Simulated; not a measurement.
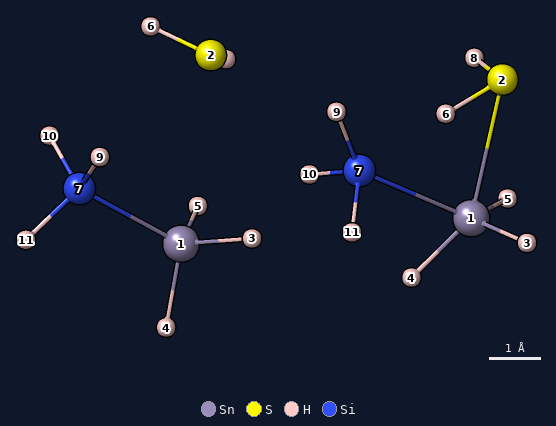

Two geometries of SnSiH₈S (started from a transition state, displaced along its imaginary mode), drawn at one scale. One is the start of a relaxation, the other its converged end. A ball-and-stick model, seen at a tilt.

The calculation used an electronic-structure code, RKS PBE0-D4/def2-TZVP. (force threshold 0.005 eV/Å; at most 200 steps)

Q: Which one is relaxed?

A: The left one is the relaxed one. After 38 accepted moves (45 points after the start) the energy has fallen by 36.2 kcal/mol. Largest force component: 1.4 eV/Å at the start, 0.0036 eV/Å at the end. The line search rejected the trial steps at points 10, 16, 21, 23, 31, 32, 39 of the run. The forces were under the threshold at step 17, but the run went on from there. The atom that moves furthest after the best rigid fit is H6 (1.82 Å). By element the largest moves are H 1.82 Å, Sn 0.58 Å, S 0.56 Å, Si 0.36 Å. Near-neighbour distances that change, for instance: Sn1–H6 2.333 → 4.354 Å, H6–Si7 2.075 → 3.593 Å, Sn1–S2 2.894 → 3.825 Å, Sn1–Si7 2.741 → 2.561 Å. Bonds break, among them: Sn1–S2 (2.89 → 3.82 Å). Bond angles that change, for instance: H4–Sn1–Si7 76.6° → 111.0°, Sn1–Si7–H9 141.1° → 110.6°, H5–Sn1–Si7 132.8° → 111.1°.

Cost: the PBE0-D4/def2-TZVP run behind this (11 atoms in its input) took 4 min of wall time on 4 threads of Intel Xeon at 2.5 GHz. Launch command: `dft run in.yaml --threads 4 --pin off --events-out ev --progress --plain --max-ram 9574MiB`. The host was shared with other jobs. The program was a development build.
